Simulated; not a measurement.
**SiAs4: from a guess to a relaxed structure**

Where does this trial cell of SiAs4 go when cell and atoms are let free?

Computed with an electronic-structure code (DFT PBE, scalar-relativistic, plane waves, PAW, unless a step's input says otherwise).

## (1) The system as given

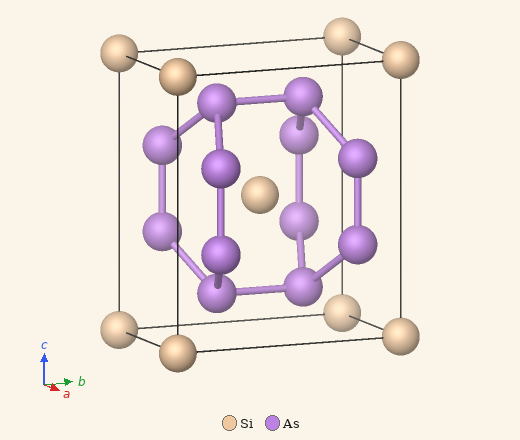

Start, viewed slightly off an axis; silicon light orange, arsenic purple. Atoms on the faces are drawn again on the opposite ones. The cell drawn here is the conventional one.

Coordinates:

```
CELL_PARAMETERS angstrom
-1.97470 3.26506 3.77213
1.97470 -3.26506 3.77213
1.97470 3.26506 -3.77213
ATOMIC_POSITIONS crystal
Si 0.00000 0.00000 0.00000
As 0.15080 0.34410 0.80670
As 0.84920 0.65590 0.19330
As 0.46260 0.65590 0.80670
As 0.53740 0.34410 0.19330
```

The cell is invented: species swapped into a database cell of CrB4 (Immm, No. 71), with Si on the Cr sites and As on the B sites. Lengths come from tabulated atomic sizes and are only a guess.

## (2) The guess as it stands, on a coarse mesh

The input, input.yaml:

```yaml
crystal:
  lattice:
    - [-1.97470309, 3.26506422, 3.77213186]
    - [1.97470309, -3.26506422, 3.77213186]
    - [1.97470309, 3.26506422, -3.77213186]
  atoms:
    - { symbol: Si, position: [0.0, 0.0, 0.0] }
    - { symbol: As, position: [0.1508, 0.34410001, 0.8067] }
    - { symbol: As, position: [0.8492, 0.65589999, 0.1933] }
    - { symbol: As, position: [0.46259999, 0.65589999, 0.8067] }
    - { symbol: As, position: [0.53740001, 0.34410001, 0.1933] }
basis:
  ecutwfc: 420
kpoints:
  mp_grid: { grid: [6, 6, 6] }
hamiltonian:
  xc: pbe
scf:
  occupations: { method: gaussian, width: 0.1 }
  lower_state_search: "off"
output:
  forces: true
  stress: true
  eigenvalues: true
```

On the command line:

```console
$ dft run input.yaml --threads 1 --pin off --max-ram 2560MiB --backend cpu --events-out ev --progress --plain --runs-dir out
```

Output, shortened:

```text
Warning: RAYON_NUM_THREADS=1 ignored (pool sized by the plan → 1); use --threads N
[...]
Pseudopotentials: kind: paw
Pseudopotential: Si, paw, valence charge 4, recommended cutoff 420 eV (normal), Si.paw
Pseudopotential: As, paw, valence charge 15, recommended cutoff 420 eV (normal), As.paw
Functional definition: PBE
[...]
Crystal: 5 atoms, lattice volume = 97.284 Å³
Basis set: ecut = 420 eV, 1873 PW (Γ), exchange–correlation on 72×72×72 points (8 copies of the dense FFT grid, shifted against one another)
Bands: 39, of which v1, the nominal top of the filled ones, is band 32 counted from 1 (31 counted from 0)
Symmetry: 8 space group operations
Space group: Immm (ITA 71), of the structure as read, at distance tolerance 4.6e-5 Å
[...]
SCF converged after 7 iterations
Free energy (F): -20056.681078 eV
[...]
E sigma→0 (E₀):  -20056.671133 eV
Entropy (-TS):   -0.019889 eV (-3.978 meV/atom)
Fermi energy:    11.342131 eV
[...]
--- Forces (eV/Å), atoms counted from 1 ---
  atom   1  Si     0.00000000     0.00000000     0.00000000
  atom   2  As     0.00000000    -0.53532917    -0.77632308
  atom   3  As     0.00000000     0.53532917     0.77632308
  atom   4  As     0.00000000    -0.53532917     0.77632308
  atom   5  As     0.00000000     0.53532917    -0.77632308
[...]
--- Stress (GPa, compression-positive) ---
        9.391295       0.000000       0.000000
        0.000000       8.614238       0.000000
        0.000000       0.000000      25.153455
  P = ⅓ Tr σ = 14.3863 GPa (143.863 kbar)
--- Band table (eV; the first three rows and the last of 46) ---
[...]
```

Run time: 18 s. Hardware: 1 thread of Intel Xeon at 2.50GHz (Skylake/Cascade Lake), shared host; peak memory 0.45 GiB.

The probe gives pressure 14.4 GPa, largest force 0.94 eV/Å, gap on this mesh none (metal). A cheap, loose relaxation comes first.

[end of part 1 of 3]
